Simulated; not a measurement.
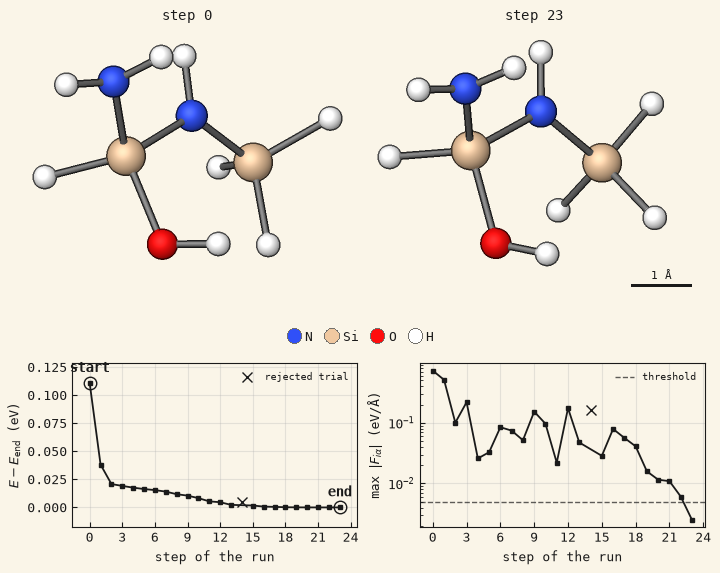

First and last geometry of a relaxation of Si$_{2}$N$_{2}$H$_{8}$O, with the history of the run. Style: ball-and-stick. Shown from a free direction.

The start comes from PBE-D4/def2-SVP.

Computed with RKS PBE0-D4/def2-TZVP. Settings: force threshold 0.005 eV/Å; at most 150 steps.

**Read the history and describe the run.**

It converged. The largest moves after the best rigid fit, 0.90 Å, are those of H atoms. Largest moves by element: H 0.90 Å, O 0.40 Å, N 0.16 Å, Si 0.14 Å. Among the contacts that change: O–Si 1.683 → 1.648 Å, N–Si 1.753 → 1.719 Å, N–Si 1.735 → 1.705 Å, H–Si 1.509 → 1.487 Å. Bond angles that change, for instance: N–Si–H 107.7° → 111.2°, Si–N–H 112.8° → 116.3°, Si–O–H 114.7° → 117.9°. Among other motions, groups turn about N–Si by about 40°. The energy falls by 0.111 eV in 22 accepted moves (23 points after the start). The largest force component goes from 0.73 to 0.0025 eV/Å. The line search rejected the trial step at point 14 of the run, counted from 0.

```tsv
step	E − E(0), eV	largest force component, eV/Å	note
0	0.0000	0.7263	
1	-0.0726	0.5127	
2	-0.0900	0.1007	
3	-0.0916	0.2186	
4	-0.0932	0.0258	
5	-0.0944	0.0328	
6	-0.0954	0.0847	
7	-0.0967	0.0743	
8	-0.0990	0.0516	
9	-0.1003	0.1530	
10	-0.1025	0.0966	
11	-0.1054	0.0220	
12	-0.1062	0.1747	
13	-0.1085	0.0474	
14	-0.1063	0.1651	rejected
15	-0.1091	0.0285	
16	-0.1101	0.0792	
17	-0.1103	0.0564	
18	-0.1106	0.0410	
19	-0.1108	0.0158	
20	-0.1108	0.0115	
21	-0.1108	0.0109	
22	-0.1108	0.0061	
23	-0.1108	0.0025
```

Time and hardware: the PBE0-D4/def2-TZVP relaxation behind this (13 atoms in its input) took 82 s (wall time) on 4 threads of AMD EPYC 7B13. The command was `dft run in.yaml --threads 4 --pin off --events-out ev --progress --plain --max-ram 10444MiB`. The host was shared, so the time is rough. The program was a development build.
